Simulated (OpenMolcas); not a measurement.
# CH2NOP (SMILES O=C=NP) at 5 levels

Aim: a comparison of 5 runs (HF/STO-3G, PBE0/def2-SVP, PBE/def2-TZVP, RI-MP2/def-SVP, CCSD/3-21G) of CH2NOP. 

The calculation is run with OpenMolcas 26.06.

9 further runs of the same task are left out: 1 that didn't finish, 8 set aside as unsound or not needed.

## Step 1: The molecule

CH2NOP: 6 atoms, total charge 0, spin state singlet. As SMILES, `O=C=NP`. Geometry: relaxed at PBE0-D4/def2-TZVP. This is one conformer, not always the lowest.

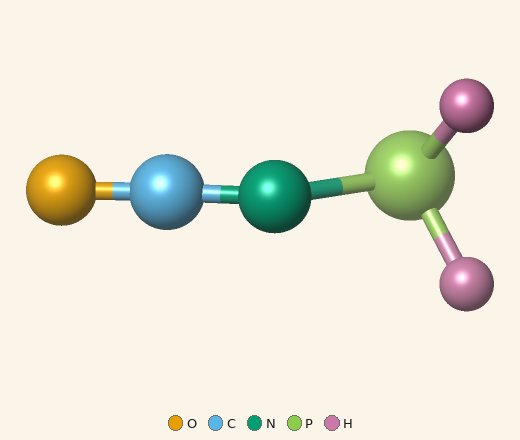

The structure, seen from a chosen angle (oxygen amber, carbon blue, nitrogen teal, phosphorus green, hydrogen pink).

## Step 2: Energy and forces at HF/STO-3G (run 1)

File run.inp:

```
>>> EXPORT MOLCAS_PRINT=2

&GATEWAY
  BasLib = $CurrDir
  Coord
  6
  angstrom
  O        1.232700      -2.074000       1.254800
  C        0.766600      -1.160300       0.703100
  N        0.376900      -0.185900       0.124400
  P       -1.036600       0.580400      -0.432400
  H       -0.568100       0.890800      -1.738100
  H       -0.729500       1.884900       0.042000
  Basis = STO-3G
  Group = NoSym

&SEWARD

&SCF
  Thresholds = 1e-10 1e-07 1e-07 1e-05
  PrOrbitals = 1 1

&ALASKA
```

The basis set STO-3G is read from a file made from the Basis Set Exchange's data (not shown).

Launch:

```console
$ export MOLCAS_MEM=1860
$ pymolcas run.inp > run.log
```

Log:

```text
--- Start Module: gateway ---
[...]
--- Stop Module: gateway /rc=_RC_ALL_IS_WELL_ ---
[...]
      Basis functions           26
[...]
--- Start Module: scf ---
[...]
       Convergence after  14 Iterations
[...]
::    Total SCF energy                               -503.0193096353
[...]
      Total spin, S                                     0.0000000000
[...]
      Total electronic charge=   38.000000
      Total            charge=   -0.000000
[...]
      Dipole Moment (debye):
      Origin of the operator (angstrom)=    0.0104   -0.3857    0.2020
                   X= -1.5953E+00               Y=  1.6189E+00               Z= -1.0497E+00           Total=  2.5035E+00
      Quadrupole Moment (debye*angstrom):
[...]
--- Stop Module: scf /rc=_RC_ALL_IS_WELL_ ---
--- Start Module: alaska ---
[...]
 *              Molecular gradients               *
 **************************************************
  Irreducible representation: a
 ------------------------------------------------------------------------------------------
                              X                       Y                       Z
 ------------------------------------------------------------------------------------------
  O1               -3.14389609397914E-02    5.22443139167503E-02   -3.19998734653222E-02
  C2                3.15833426673402E-02   -3.93145395222945E-02    2.48219413794599E-02
  N3               -1.65513153276367E-02   -7.53190628630751E-03    2.71321777934430E-03
  P4                8.35443520895573E-03   -3.29401980354476E-02    1.90370079762849E-02
  H5                5.01439103337176E-03    7.43154226015430E-03   -1.86139747903873E-02
  H6                3.03810735774224E-03    2.01107876671696E-02    4.04168112062142E-03
 ------------------------------------------------------------------------------------------
--- Stop Module: alaska /rc=_RC_ALL_IS_WELL_ ---
[...]
```

Wall time 2.1 s (1 thread of Arm Neoverse V1, shared host); peak memory 0.37 GiB.

## Step 3: Energy and forces at PBE0/def2-SVP (run 2)

File struct.xyz:

```xyz
6

O      1.232700    -2.074000     1.254800
C      0.766600    -1.160300     0.703100
N      0.376900    -0.185900     0.124400
P     -1.036600     0.580400    -0.432400
H     -0.568100     0.890800    -1.738100
H     -0.729500     1.884900     0.042000
```

File job.inp:

```
>>> EXPORT MOLCAS_PRINT=2

&GATEWAY
  BasLib=$CurrDir
  Coord=struct.xyz
  Basis=def2-SVP
  Group=NoSym

&SEWARD
  GridInput
  Grid=UltraFine
  End of Grid

&SCF
  KSDFT=PBE0
  Thresholds=1e-10 1e-07 1e-07 1e-05
  PrOrbitals=0

&ALASKA
```

The basis set def2-SVP is read from a file made from the Basis Set Exchange's data (not shown).

Launch:

```console
$ export MOLCAS_MEM=1860
$ pymolcas job.inp > job.log
```

Log:

```text
--- Start Module: gateway ---
[...]
--- Stop Module: gateway /rc=_RC_ALL_IS_WELL_ ---
[...]
      Basis functions           70
[...]
--- Start Module: scf ---
[...]
       Convergence after  15 Iterations
[...]
::    Total KS-DFT energy                            -510.0862299214
[...]
      Total spin, S                                     0.0000000000
[...]
      Total electronic charge=   38.000000
      Total            charge=   -0.000000
[...]
      Dipole Moment (debye):
      Origin of the operator (angstrom)=    0.0104   -0.3857    0.2020
                   X= -1.0374E+00               Y=  1.7351E+00               Z= -1.0635E+00           Total=  2.2843E+00
      Quadrupole Moment (debye*angstrom):
[...]
--- Stop Module: scf /rc=_RC_ALL_IS_WELL_ ---
[...]
--- Start Module: alaska ---
[...]
 *              Molecular gradients               *
 **************************************************
  Irreducible representation: a
 ------------------------------------------------------------------------------------------
                              X                       Y                       Z
 ------------------------------------------------------------------------------------------
  O1               -2.44816199096398E-03    5.12760371074350E-03   -3.09742218255593E-03
  C2               -4.39731919678085E-03    4.76005393685663E-03   -3.02778230266970E-03
  N3                1.03891629796315E-03   -4.01015509385871E-03    2.34891739847409E-03
  P4                6.58336808620419E-03   -1.25836744648833E-03    1.20662505771341E-03
  H5               -6.29186083096700E-04   -1.01420097924265E-03    3.62824463032929E-03
  H6               -1.47617113287479E-04   -3.60493412808260E-03   -1.05858260137182E-03
 ------------------------------------------------------------------------------------------
--- Stop Module: alaska /rc=_RC_ALL_IS_WELL_ ---
[...]
```

It took 19 s on 1 thread of Arm Neoverse V1, shared host; peak memory 0.41 GiB.

Run 3 isn't shown in full; the table further down has it.

## Step 4: A single-point energy at RI-MP2/def-SVP (Cholesky decomposition) (run 4)

struct.xyz is that of step 3.

File test.input:

```
* CH2NOP RI-MP2
>>> EXPORT MOLCAS_PRINT=2

&GATEWAY
  Coord
  struct.xyz
  Basis
  def-SVP
  Group
  NoSym

&SEWARD
  Low

&SCF
  PrOrbitals
  1

&MBPT2
  Frozen
  8
```

Launch:

```console
$ export MOLCAS_MEM=1860
$ pymolcas test.input > test.log
```

Log:

```text
--- Start Module: gateway ---
[...]
--- Stop Module: gateway /rc=_RC_ALL_IS_WELL_ ---
[...]
      Basis functions           70
[...]
--- Start Module: scf ---
[...]
       Convergence after  13 Iterations
[...]
::    Total SCF energy                               -508.8489042028
[...]
      Total spin, S                                     0.0000000000
[...]
      Total electronic charge=   38.000000
      Total            charge=   -0.000000
[...]
      Dipole Moment (debye):
      Origin of the operator (angstrom)=    0.0104   -0.3857    0.2020
                   X= -1.3095E+00               Y=  1.8577E+00               Z= -1.1566E+00           Total=  2.5502E+00
      Quadrupole Moment (debye*angstrom):
[...]
--- Stop Module: scf /rc=_RC_ALL_IS_WELL_ ---
[...]
--- Start Module: mbpt2 ---
[...]
WARNING!
Default frozen orbitals as non valence orbitals is overwritten by user input.
Default values:   8
[...]
       Reference weight ( Cref**2 )         =        0.83679
::    Total MBPT2 energy                             -509.4249436149
[...]
--- Stop Module: mbpt2 /rc=_RC_ALL_IS_WELL_ ---
[...]
```

Run time: 3.3 s. Hardware: 1 thread of Arm Neoverse V1, shared host.

## Step 5: A single-point energy at CCSD/3-21G (run 5)

File mol.inp:

```
>>> EXPORT MOLCAS_PRINT=2

&GATEWAY
 BasLib
 $CurrDir
 Coord
 6
 angstrom
 O        1.232700      -2.074000       1.254800
 C        0.766600      -1.160300       0.703100
 N        0.376900      -0.185900       0.124400
 P       -1.036600       0.580400      -0.432400
 H       -0.568100       0.890800      -1.738100
 H       -0.729500       1.884900       0.042000
 Basis
 3-21G
 Group
 NoSym

&SEWARD

&SCF
 Thresholds
 1e-10 1e-07 1e-07 1e-05
 PrOrbitals
 0

&RASSCF
 FileOrb
 $Project.ScfOrb
 Spin
 1
 Nactel
 0 0 0
 Inactive
 19
 Ras2
 0
 OutOrbitals
 Canonical
 OrbListing
 Nothing

&MOTRA
 JobIph
 Frozen
 8

&CCSDT
 CCSD
 Iterations
 80
 Accuracy
 1e-08
 Extrapolation
 5 4
```

The basis set 3-21G is read from a file made from the Basis Set Exchange's data (not shown).

Launch:

```console
$ export MOLCAS_MEM=1860
$ pymolcas mol.inp > mol.log
```

Log:

```text
--- Start Module: gateway ---
[...]
--- Stop Module: gateway /rc=_RC_ALL_IS_WELL_ ---
[...]
      Basis functions           44
[...]
       Convergence after  14 Iterations
[...]
::    Total SCF energy                               -506.3797982687
[...]
      Total spin, S                                     0.0000000000
[...]
      Number of active orbitals                  0
[...]
      Spin quantum number                      0.0
[...]
      Active orbitals                            0
[...]
      Number of CSFs                             1
[...]
      Number of root(s) required                 1
[...]
      Convergence after  4 iterations
[...]
      Natural orbitals and occupation numbers for root  1
      ************************************************************************************************************************
      *                                                    Final results                                                     *
      ************************************************************************************************************************
[...]
::    RASSCF root number  1 Total energy:   -506.37979827
[...]
      Total electronic charge=   38.000000
      Total            charge=   -0.000000
[...]
      Dipole Moment (debye):
      Origin of the operator (angstrom)=    0.0104   -0.3857    0.2020
                   X= -1.5181E+00               Y=  1.9223E+00               Z= -1.2120E+00           Total=  2.7329E+00
      Quadrupole Moment (debye*angstrom):
[...]
--- Start Module: motra ---
[...]
      *** WARNING: Default frozen orbitals is overwritten by user input.
      *** Default values:   8
[...]
--- Stop Module: motra /rc=_RC_ALL_IS_WELL_ ---
--- Start Module: ccsdt ---
[...]
      Convergence after                    18  Iterations
      Total energy (diff) :    -506.76826653      -0.00000001
[...]
--- Stop Module: ccsdt /rc=_RC_ALL_IS_WELL_ ---
[...]
```

Wall time 4.5 s (1 thread of Arm Neoverse V1, shared host); peak memory 0.38 GiB.

## Step 6: All runs side by side

```tsv
run	level	integration grid	integral approximation	energy (Eh)	dipole moment (D) of the reference	HOMO energy (eV)	LUMO energy (eV)	wall time
1	HF/STO-3G	–	none	-503.019310	2.50	-7.37	8.49	2.1 s
2	PBE0/def2-SVP	UltraFine	none	-510.086230	2.28	-7.42	0.02	19 s
3	PBE/def2-TZVP	UltraFine	none	-510.380693	2.08	-6.33	-1.39	79 s
4	RI-MP2/def-SVP (Cholesky decomposition)	–	CD low	-509.424944	2.55	-10.26	3.92	3.3 s
5	CCSD/3-21G	–	none	-506.768267	2.73	-10.16	3.72	4.5 s
```

## Step 7: Outcome

| quantity | value |
| --- | --- |
| run 5: total energy | -506.76827 Eh |
| run 5: dipole moment (mean-field density) | 2.73 D |
| run 5: HOMO energy (Hartree–Fock orbitals) | -10.16 eV |
| run 5: LUMO energy (Hartree–Fock orbitals) | 3.72 eV |
| run 5: HOMO–LUMO gap (Hartree–Fock orbitals) | 13.88 eV |
| run 5: correlation energy (8 core orbitals frozen) | -388.5 mEh |

Over runs 1, 2, 3 the dipole moment (its size) runs from 2.08 D (PBE/def2-TZVP) to 2.50 D (HF/STO-3G). The two ends differ in method and basis. Over runs 1, 2, 3 the HOMO–LUMO gap runs from 4.94 eV (PBE/def2-TZVP) to 15.86 eV (HF/STO-3G). Totals of different functionals can't be ranked against each other. In run 1 the basis is minimal, so the values are rough. All runs together took 1.8 min, the longest 79 s.
